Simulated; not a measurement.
**AgB: one candidate of a structure search**

The task: take a trial cell of AgB to zero force and stress.

Program: an electronic-structure code. Level of theory: DFT PBE, scalar-relativistic, plane waves, PAW. These are calculated values, not measurements.

## (1) The system as given

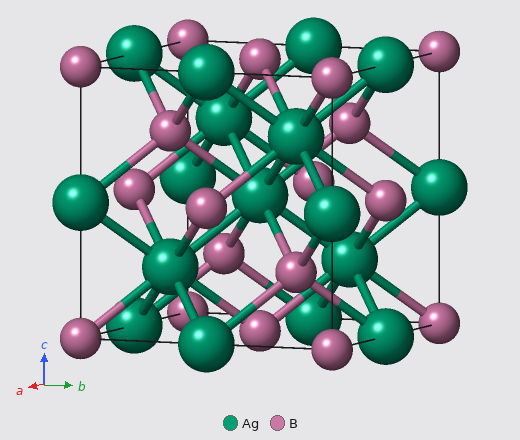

The starting structure, seen slightly off an axis (silver teal, boron pink). Atoms on the faces are drawn again on the opposite ones. The cell drawn here is the conventional one.

Structure file:

```
Ag B
1.0
     0.00000    2.88307    2.88307
     2.88307    0.00000    2.88307
     2.88307    2.88307    0.00000
Ag B
2 2
Direct
  0.75000 0.75000 0.75000
  0.50000 0.50000 0.50000
  0.25000 0.25000 0.25000
  0.00000 0.00000 0.00000
```

The cell is invented: ordered superstructure of bcc (Fd-3m, No. 227). Its size is a rough estimate.

## (2) Probe: one point on a coarse mesh

The input, input.yaml:

```yaml
crystal:
  lattice:
    - [0.0, 2.88307494, 2.88307494]
    - [2.88307494, 0.0, 2.88307494]
    - [2.88307494, 2.88307494, 0.0]
  atoms:
    - { symbol: Ag, position: [0.75, 0.75, 0.75] }
    - { symbol: Ag, position: [0.5, 0.5, 0.5] }
    - { symbol: B, position: [0.25, 0.25, 0.25] }
    - { symbol: B, position: [0.0, 0.0, 0.0] }
basis:
  ecutwfc: 420
kpoints:
  mp_grid: { grid: [6, 6, 6] }
hamiltonian:
  xc: pbe
scf:
  occupations: { method: gaussian, width: 0.1 }
  lower_state_search: "off"
output:
  forces: true
  stress: true
  eigenvalues: true
```

Command:

```bash
dft run input.yaml --threads 1 --pin off --max-ram 2048MiB --backend cpu --events-out ev --progress --plain --runs-dir out
```

Standard output, cut to the lines that bear on the results:

```text
Warning: RAYON_NUM_THREADS=1 ignored (pool sized by the plan → 1); use --threads N
[...]
Pseudopotentials: kind: paw
Pseudopotential: Ag, paw, valence charge 19, recommended cutoff 420 eV (normal), Ag.paw
Pseudopotential: B, paw, valence charge 3, recommended cutoff 420 eV (normal), B.paw
Functional definition: PBE
[...]
Crystal: 4 atoms, lattice volume = 47.929 Å³
Basis set: ecut = 420 eV, 941 PW (Γ), exchange–correlation on 60×60×60 points (8 copies of the dense FFT grid, shifted against one another)
Bands: 27, of which v1, the nominal top of the filled ones, is band 22 counted from 1 (21 counted from 0)
Symmetry: 48 space group operations
Space group: Fd-3m (ITA 227), of the structure as read, at distance tolerance 3.6e-5 Å
k-points: 16 of 216
[...]
SCF iter   1: F=—  HF=-15486.289897 eV  |F-HF|=—  |Δ(HF+E_count)|=         —  Δρ=3.58e-3  dr2=4.24e-3  ethr=1.77e-3  ⟨swp⟩=4.1  Hψ=1499  notcnv=0
[...]
SCF iter   6: F=-15486.290888 eV  HF=-15486.290888 eV  |F-HF|=9.13e-10  |Δ(HF+E_count)|=   1.30e-8  Δρ=4.05e-6  dr2=4.20e-9  ethr=2.27e-10  ⟨swp⟩=4.9  Hψ=1415  notcnv=0
[...]
SCF converged after 6 iterations
Free energy (F): -15486.290888 eV
[...]
E sigma→0 (E₀):  -15486.284273 eV
Entropy (-TS):   -0.013231 eV (-3.308 meV/atom)
Fermi energy:    16.461325 eV
[...]
--- Forces (eV/Å), atoms counted from 1 ---
  atom   1  Ag    -0.00000000     0.00000000     0.00000000
  atom   2  Ag     0.00000000     0.00000000     0.00000000
  atom   3  B     -0.00000000    -0.00000000     0.00000000
  atom   4  B     -0.00000000    -0.00000000    -0.00000000
[...]
--- Stress (GPa, compression-positive) ---
       14.052073       0.000000      -0.000000
        0.000000      14.052073       0.000000
        0.000000      -0.000000      14.052073
  P = ⅓ Tr σ = 14.0521 GPa (140.521 kbar)
--- Band table (eV; the first three rows and the last of 16) ---
  k-point 0: bands = ["-76.8002", "-76.7140", "-40.3678", "-40.3678", "-40.3678", "-40.1413", "-40.1413", "-40.1413", "4.4694", "9.2729", "9.2729", "9.2729", "9.4450", "9.4450", "10.6767", "10.6767", "10.6767", "12.3506", "12.3506", "15.4218", "16.4856", "16.4856", "16.4856", "19.0289", [...]
[...]
```

It took 1.2 s on 1 thread of Arm Neoverse V1, shared host; peak memory 0.29 GiB.

Read-out: pressure 14.1 GPa, largest force 0.00 eV/Å, gap on this mesh none (metal). A guess like this is first relaxed loosely on the coarse mesh.

## (3) A loose first relaxation

input.yaml: that of step 2 with these lines changed.

```diff
@@ -23 +23,6 @@
   eigenvalues: true
+relax:
+  adjacent_minimum: "off"
+  f_tol: 0.04
+  max_steps: 70
+  cell: { stress_tol: 0.4 }
```

Command:

```bash
dft run input.yaml --threads 1 --pin off --max-ram 2048MiB --backend cpu --events-out ev --progress --plain --runs-dir out
```

Standard output:

```text
Warning: RAYON_NUM_THREADS=1 ignored (pool sized by the plan → 1); use --threads N
Engine: dft, aarch64-unknown-linux-gnu
[... 4 set-up lines as earlier in the session ...]
  parameter kappa = 0.804
  parameter beta = 0.06672455060314922
  exchange = pbe_x(kappa = kappa, mu = beta*pi^2/3)
  correlation = pbe_c(beta = beta)
Crystal: 4 atoms, lattice volume = 47.929 Å³
Basis set: ecut = 420 eV, 941 PW (Γ), exchange–correlation on 60×60×60 points (8 copies of the dense FFT grid, shifted against one another)
Bands: 27, of which v1, the nominal top of the filled ones, is band 22 counted from 1 (21 counted from 0)
[... 2 set-up lines as earlier in the session ...]
k-points: 16 of 216
Non-local potential: Ag, projectors of the file, l = 0: 3, l = 1: 2, l = 2: 2, l = 3: 1
Non-local potential: B, projectors of the file, l = 0: 2, l = 1: 2, l = 2: 1
PAW form: soft (Blöchl's): semilocal exchange-correlation on the pseudo side does not see the compensation charge
PAW one-centre angular grid: Ag, 590 points (default); XC on 64 Gauss nodes
PAW one-centre angular grid: B, 110 points (default); XC on 64 Gauss nodes
Initial density: superposition of atomic densities (neutral atoms: chi_scale 0, normalization atom), corrected by the library's trained network
Initial wavefunctions: pseudopotential atomic-orbital guess
Functional: x = pbe(κ = 0.804, μ = 0.2195149727645171), c = pbe(β = 0.06672455060314922)
SCF iter   1: F=—  HF=-15486.289897 eV  |F-HF|=—  |Δ(HF+E_count)|=         —  Δρ=3.58e-3  dr2=4.24e-3  ethr=1.77e-3  ⟨swp⟩=4.1  Hψ=1499  notcnv=0
preconditioner: auto → Kerker (q_TF=auto, 2.690 Å⁻¹)  [metal: Δε(μ)=0.033 eV  Ē_g=8.714 eV  σ=0.100 eV  W_gap=0.18  n_scr=14 (ndim 8)  ℏωp=28.4 eV  f_vac=0.000  D(μ)=2.64/eV (n_scr^D=26)]
SCF iter   2: F=—  HF=-15486.290844 eV  |F-HF|=—  |Δ(HF+E_count)|=   9.47e-4  Δρ=2.23e-3  dr2=1.73e-3  ethr=9.63e-6  ⟨swp⟩=2.6  Hψ=762  notcnv=0
SCF iter   3: F=—  HF=-15486.290912 eV  |F-HF|=—  |Δ(HF+E_count)|=   6.71e-5  Δρ=6.39e-4  dr2=1.32e-4  ethr=3.93e-6  ⟨swp⟩=1.3  Hψ=433  notcnv=0
SCF iter   4: F=—  HF=-15486.290885 eV  |F-HF|=—  |Δ(HF+E_count)|=   2.71e-5  Δρ=1.08e-4  dr2=2.53e-6  ethr=3.01e-7  ⟨swp⟩=2.8  Hψ=838  notcnv=0
SCF iter   5: F=—  HF=-15486.290888 eV  |F-HF|=—  |Δ(HF+E_count)|=   3.59e-6  Δρ=1.89e-5  dr2=1.37e-7  ethr=5.76e-9  ⟨swp⟩=2.4  Hψ=708  notcnv=0
SCF iter   6: F=-15486.290888 eV  HF=-15486.290888 eV  |F-HF|=9.13e-10  |Δ(HF+E_count)|=   1.30e-8  Δρ=4.05e-6  dr2=4.20e-9  ethr=2.27e-10  ⟨swp⟩=4.9  Hψ=1415  notcnv=0
SCF 1 converged in 6 iterations: F = -15486.290888 eV  dr2 = 4.20e-9
relax step   1: F+E_penalty+E_count = -15486.29088808 eV  Δ(F+E_penalty+E_count) = +0.000e0 eV  max|allowed force component| = 4.395e-17 eV/Å  Δτ_max = 0.0000 Å  P = +14.052 GPa  Ω = 47.929 Å³  (6 SCF iters, dr2 threshold 1.00e-7 eV, accepted)
Crystal: 4 atoms, lattice volume = 53.379 Å³
Basis set: ecut = 420 eV, 1037 PW (Γ), exchange–correlation on 60×60×60 points (8 copies of the dense FFT grid, shifted against one another)
Initial density: handed on by an earlier stage of this run
Initial wavefunctions: those handed on with the density
iter 1 solved again at ethr=5.29e-4 eV; its pass at ethr=3.10e-3 eV (dr2=2.33e-1 eV) is discarded
SCF iter   1: F=—  HF=-15486.551499 eV  |F-HF|=—  |Δ(HF+E_count)|=         —  Δρ=1.47e-2  dr2=2.36e-1  ethr=5.29e-4  ⟨swp⟩=1.0  Hψ=2033  notcnv=0
preconditioner: auto → none  [insulator: Δε(μ)=0.150 eV  Ē_g=8.259 eV  σ=0.100 eV  W_gap=0.70  n_scr=14 (ndim 8)  ℏωp=26.9 eV  f_vac=0.000  D(μ)=1.84/eV (n_scr^D=14)  ε∞_Penn≈11.6]
SCF iter   2: F=—  HF=-15486.488996 eV  |F-HF|=—  |Δ(HF+E_count)|=   6.25e-2  Δρ=3.64e-3  dr2=7.58e-3  ethr=5.29e-4  ⟨swp⟩=2.1  Hψ=660  notcnv=0
SCF iter   3: F=—  HF=-15486.486016 eV  |F-HF|=—  |Δ(HF+E_count)|=   2.98e-3  Δρ=8.60e-4  dr2=4.37e-4  ethr=1.72e-5  ⟨swp⟩=2.4  Hψ=912  notcnv=0
SCF iter   4: F=—  HF=-15486.485922 eV  |F-HF|=—  |Δ(HF+E_count)|=   9.33e-5  Δρ=2.76e-4  dr2=2.11e-5  ethr=9.94e-7  ⟨swp⟩=2.2  Hψ=581  notcnv=0
SCF iter   5: F=—  HF=-15486.485892 eV  |F-HF|=—  |Δ(HF+E_count)|=   3.07e-5  Δρ=1.62e-5  dr2=3.69e-8  ethr=4.79e-8  ⟨swp⟩=2.8  Hψ=757  notcnv=0
SCF iter   6: F=-15486.485892 eV  HF=-15486.485892 eV  |F-HF|=9.53e-10  |Δ(HF+E_count)|=   5.22e-8  Δρ=1.64e-6  dr2=1.52e-9  ethr=8.39e-11  ⟨swp⟩=2.9  Hψ=1258  notcnv=0
SCF 2 converged in 6 iterations: F = -15486.485892 eV  dr2 = 1.52e-9
relax step   2: F+E_penalty+E_count = -15486.48589160 eV  Δ(F+E_penalty+E_count) = -1.950e-1 eV  max|allowed force component| = 1.446e-16 eV/Å  Δτ_max = 0.0000 Å  P = -1.047 GPa  Ω = 53.379 Å³  energy of the carried Pulay correction = -4.138e-3 eV  (6 SCF iters, dr2 threshold 4.00e-7 eV, accepted)
Crystal: 4 atoms, lattice volume = 52.961 Å³
iter 1 solved again at ethr=1.99e-6 eV; its pass at ethr=3.10e-3 eV (dr2=8.76e-4 eV) is discarded
SCF iter   1: F=—  HF=-15486.488031 eV  |F-HF|=—  |Δ(HF+E_count)|=         —  Δρ=1.01e-3  dr2=1.03e-3  ethr=1.99e-6  ⟨swp⟩=2.4  Hψ=1818  notcnv=0
preconditioner: auto → none  [insulator: Δε(μ)=0.105 eV  Ē_g=8.017 eV  σ=0.100 eV  W_gap=0.53  n_scr=14 (ndim 8)  ℏωp=27.0 eV  f_vac=0.000  D(μ)=1.72/eV (n_scr^D=14)  ε∞_Penn≈12.3]
SCF iter   2: F=—  HF=-15486.487769 eV  |F-HF|=—  |Δ(HF+E_count)|=   2.62e-4  Δρ=2.40e-4  dr2=3.67e-5  ethr=1.99e-6  ⟨swp⟩=2.1  Hψ=606  notcnv=0
SCF iter   3: F=—  HF=-15486.487770 eV  |F-HF|=—  |Δ(HF+E_count)|=   1.43e-6  Δρ=6.35e-5  dr2=2.50e-6  ethr=8.35e-8  ⟨swp⟩=2.3  Hψ=688  notcnv=0
iter 4 did not close the SCF: its close was put off for the readings that it lacked (scf_convergence_deferred on its scf_iter line)
SCF iter   4: F=-15486.487770 eV  HF=-15486.487770 eV  |F-HF|=1.29e-8  |Δ(HF+E_count)|=   6.39e-7  Δρ=1.85e-5  dr2=8.95e-8  ethr=5.69e-9  ⟨swp⟩=2.0  Hψ=559  notcnv=0
iter 5 did not close the SCF: its close was put off for the readings that it lacked (scf_convergence_deferred on its scf_iter line)
SCF iter   5: F=-15486.487770 eV  HF=-15486.487770 eV  |F-HF|=1.18e-10  |Δ(HF+E_count)|=   4.61e-9  Δρ=9.73e-7  dr2=1.32e-10  ethr=2.03e-10  ⟨swp⟩=2.6  Hψ=746  notcnv=0
SCF iter   6: F=-15486.487770 eV  HF=-15486.487770 eV  |F-HF|=3.64e-12  |Δ(HF+E_count)|=  1.51e-10  Δρ=1.33e-7  dr2=3.11e-12  ethr=1.00e-12  ⟨swp⟩=1.0  Hψ=1019  notcnv=0
SCF 3 converged in 6 iterations: F = -15486.487770 eV  dr2 = 3.11e-12
relax step   3: F+E_penalty+E_count = -15486.48776973 eV  Δ(F+E_penalty+E_count) = -1.878e-3 eV  max|allowed force component| = 2.001e-16 eV/Å  Δτ_max = 0.0000 Å  P = -0.156 GPa  Ω = 52.961 Å³  energy of the carried Pulay correction = -3.836e-3 eV  (6 SCF iters, dr2 threshold 4.00e-7 eV, accepted)
Initial wavefunctions: pseudopotential atomic-orbital guess (no wavefunctions were taken with the density)
iter 1 solved again at ethr=1.80e-8 eV; its pass at ethr=3.10e-3 eV (dr2=7.91e-6 eV) is discarded
SCF iter   1: F=—  HF=-15486.491695 eV  |F-HF|=—  |Δ(HF+E_count)|=         —  Δρ=3.13e-4  dr2=6.70e-6  ethr=1.80e-8  ⟨swp⟩=3.0  Hψ=2674  notcnv=0
preconditioner: auto → none  [insulator: Δε(μ)=0.107 eV  Ē_g=8.034 eV  σ=0.100 eV  W_gap=0.54  n_scr=14 (ndim 8)  ℏωp=27.0 eV  f_vac=0.000  D(μ)=1.72/eV (n_scr^D=14)  ε∞_Penn≈12.3]
SCF iter   2: F=—  HF=-15486.491730 eV  |F-HF|=—  |Δ(HF+E_count)|=   3.53e-5  Δρ=1.45e-4  dr2=1.26e-6  ethr=1.52e-8  ⟨swp⟩=3.0  Hψ=892  notcnv=0
SCF iter   3: F=—  HF=-15486.491746 eV  |F-HF|=—  |Δ(HF+E_count)|=   1.54e-5  Δρ=3.85e-5  dr2=1.03e-7  ethr=2.86e-9  ⟨swp⟩=2.0  Hψ=652  notcnv=0
iter 4 did not close the SCF: its close was put off for the readings that it lacked (scf_convergence_deferred on its scf_iter line)
SCF iter   4: F=-15486.491747 eV  HF=-15486.491747 eV  |F-HF|=1.17e-8  |Δ(HF+E_count)|=   1.06e-6  Δρ=4.37e-6  dr2=2.32e-9  ethr=2.34e-10  ⟨swp⟩=2.2  Hψ=723  notcnv=0
iter 5 did not close the SCF: its close was put off for the readings that it lacked (scf_convergence_deferred on its scf_iter line)
SCF iter   5: F=-15486.491747 eV  HF=-15486.491747 eV  |F-HF|=1.82e-12  |Δ(HF+E_count)|=   1.19e-8  Δρ=1.22e-7  dr2=4.59e-12  ethr=5.27e-12  ⟨swp⟩=2.0  Hψ=652  notcnv=0
SCF iter   6: F=-15486.491747 eV  HF=-15486.491747 eV  |F-HF|=0.00e0  |Δ(HF+E_count)|=  5.46e-12  Δρ=1.60e-8  dr2=4.13e-14  ethr=1.00e-12  ⟨swp⟩=1.1  Hψ=930  notcnv=0
SCF 4 converged in 6 iterations: F = -15486.491747 eV  dr2 = 4.13e-14
relax step   4: F+E_penalty+E_count = -15486.49174671 eV  Δ(F+E_penalty+E_count) = -3.977e-3 eV  max|allowed force component| = 1.573e-16 eV/Å  Δτ_max = 0.0000 Å  P = -0.144 GPa  Ω = 52.961 Å³  stress off target by 1.44e-1 GPa  SCF on the basis re-selected at this cell (its energy is not comparable with the rows above)  (6 SCF iters)
basis re-selected at this cell: Δ(F+E_penalty+E_count) = -3.977e-3 eV, ΔP = +0.012 GPa vs the last step (what re-selecting the basis moved, of the pressure what is left beyond the Pulay correction that the steps carried, after the strain that the cell walked since its last selection, with what the two solves' SCF thresholds leave and, on support functions, any second-order correction that the steps lacked; it is no measure of the basis error at this ecutwfc). This SCF's stress stands 1.44e-1 GPa from its target on what of the cell is left free (relax.cell.stress_tol is 4.00e-1 GPa) and its largest allowed force component is 1.57e-16 eV/Å (relax.f_tol is 4.00e-2 eV/Å): within both
SCF converged after 6 iterations
Free energy (F): -15486.491747 eV
Harris-Foulkes:  -15486.491747 eV  (|F-HF|=0.00e0)
Internal energy: -15486.483143 eV  (E = F + TS)
E sigma→0 (E₀):  -15486.487445 eV
Entropy (-TS):   -0.008603 eV (-2.151 meV/atom)
Fermi energy:    14.316611 eV
--- Per-component energies (eV) ---
  E_band       = -559.979319
  E_kinetic    = 1129.906735
  E_local      = -5648.300393  (includes V_loc(G=0)·N_el)
  E_nonlocal   = 187.199759
  E_hartree    = 2567.949378
  E_xc         = -428.225960
  E_vxc        = -538.744104  (∫ρ·V_xc dr)
  E_paw        = -7959.680536  (= ΣΔE_a)
  E_vpaw       = -825.940705  (= ΣTr[D̂ρ^β])
  E_aug_tail   = 0.000633  (compensation charges beyond the density's cutoff)
  E_ewald      = -5335.332760
  E_smearing   = -0.008603  (= −TS)
  E_closure    = -0.000000  (closes the sum)
  Σ components = -15486.491747   (vs F -15486.491747, Δ=0.00e0)
--- Forces (eV/Å), atoms counted from 1 ---
  atom   1  Ag     0.00000000     0.00000000     0.00000000
  atom   2  Ag     0.00000000    -0.00000000    -0.00000000
  atom   3  B      0.00000000    -0.00000000    -0.00000000
  atom   4  B     -0.00000000     0.00000000     0.00000000
  max |Σ_I F_I| component: 7.40e-17 eV/Å
--- Stress (GPa, compression-positive) ---
       -0.143583       0.000000       0.000000
        0.000000      -0.143583       0.000000
        0.000000       0.000000      -0.143583
  P = ⅓ Tr σ = -0.1436 GPa (-1.436 kbar)
--- Band table (eV; the first three rows and the last of 16) ---
  k-point 0: bands = ["-78.4674", "-78.4117", "-42.0070", "-42.0070", "-42.0070", "-41.8459", "-41.8459", "-41.8459", "3.2995", "7.8710", "7.8710", "7.8710", "8.0418", "8.0418", "9.1042", "9.1042", "9.1042", "10.4729", "10.4729", "12.9964", "14.5693", "14.5693", "14.5693", "16.7009", "16.7641", "16.7641", "16.7641"]
  k-point 1: bands = ["-78.4647", "-78.4145", "-42.0107", "-42.0107", "-42.0044", "-41.8488", "-41.8421", "-41.8421", "3.6275", "7.6645", "7.6645", "7.8756", "8.3041", "8.3041", "8.6226", "9.1061", "9.1061", "10.4523", "10.4523", "12.5357", "14.4505", "14.5783", "14.5783", "15.9954", "16.6881", "16.6881", "17.9694"]
  k-point 2: bands = ["-78.4580", "-78.4211", "-42.0179", "-42.0179", "-41.9989", "-41.8551", "-41.8350", "-41.8350", "4.5278", "7.3710", "7.6166", "7.6166", "8.1361", "8.2104", "8.2104", "9.4531", "9.4531", "10.3499", "10.3499", "11.6398", "13.1471", "14.6253", "14.6253", "16.2800", "16.2800", "17.4274", "19.0785"]
  k-point 15: bands = ["-78.4396", "-78.4396", "-42.0357", "-42.0357", "-41.9271", "-41.9271", "-41.8176", "-41.8176", "6.0037", "6.0037", "8.2075", "8.2075", "8.4461", "8.4461", "8.8918", "8.8918", "10.2322", "10.2322", "10.4301", "10.4301", "10.7768", "10.7768", "15.7458", "15.7458", "18.4460", "18.4460", "20.1244"]
--- Relaxed structure (3 steps of the walk, 3 accepted, 1 SCFs on fresh bases) ---
  F+E_penalty+E_count = -15486.49174671 eV   max|allowed force component| = 1.573e-16 eV/Å   (the final SCF, on the basis selected at the relaxed cell)
  cell:  # Å, volume = 52.9614 Å³
    - [9.426438260856838e-34, 2.980642627637456, 2.980642627637456]
    - [2.980642627637456, 2.8979928437093666e-34, 2.980642627637456]
    - [2.980642627637456, 2.980642627637456, -5.8915239130355264e-34]
  atoms:
    - { symbol: Ag, position: [0.7499999999999999, 0.7499999999999999, 0.7499999999999999] }
    - { symbol: Ag, position: [0.49999999999999994, 0.49999999999999994, 0.49999999999999994] }
    - { symbol: B, position: [0.24999999999999997, 0.24999999999999997, 0.24999999999999997] }
    - { symbol: B, position: [2.3623981835326285e-34, -2.459816665327789e-34, -2.2719381647228367e-34] }
```

Wall time 5.3 s (1 thread of Arm Neoverse V1, shared host); peak memory 0.31 GiB.

Relaxation path:

| step | E - E(step 1) (eV/cell) | largest force component (eV/Å) | pressure (GPa) | volume (Å³) |
| --- | --- | --- | --- | --- |
| 1 | 0.0000 | 0.0000 | 14.05 | 47.93 |
| 2 | -0.1950 | 0.0000 | -1.05 | 53.38 |
| 3 | -0.1969 | 0.0000 | -0.16 | 52.96 |
| 4 | -0.2009 | 0.0000 | -0.14 | 52.96 |

Step 1 is the start. Step 4 repeats the geometry before it on a plane-wave basis chosen anew for that cell, so its energy need not be comparable with the rows above.

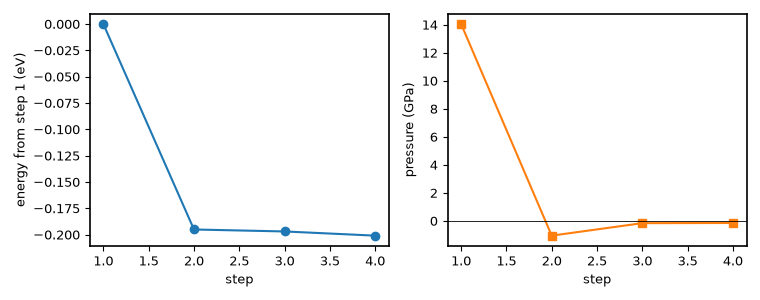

Energy and pressure along the relaxation.

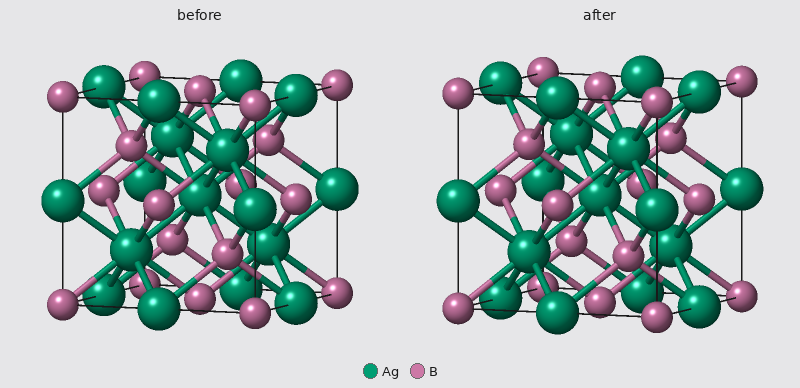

Before and after, at one scale.

Lengths and angles in the start's conventional setting:

|  | before | after | change |
| --- | --- | --- | --- |
| a (Å) | 5.766 | 5.961 | +3.4 % |
| b (Å) | 5.766 | 5.961 | +3.4 % |
| c (Å) | 5.766 | 5.961 | +3.4 % |
| volume (Å³/atom) | 11.98 | 13.24 | +10.5 % |
| shortest distance (Å) | 2.497 | 2.581 | +3.4 % |
| space group (0.01 Å) | Fd-3m | Fd-3m | same |

Forces and stress were held to the start's 48 operations: a distortion of lower symmetry was not tested.

(Part 1 of 2 ends here.)
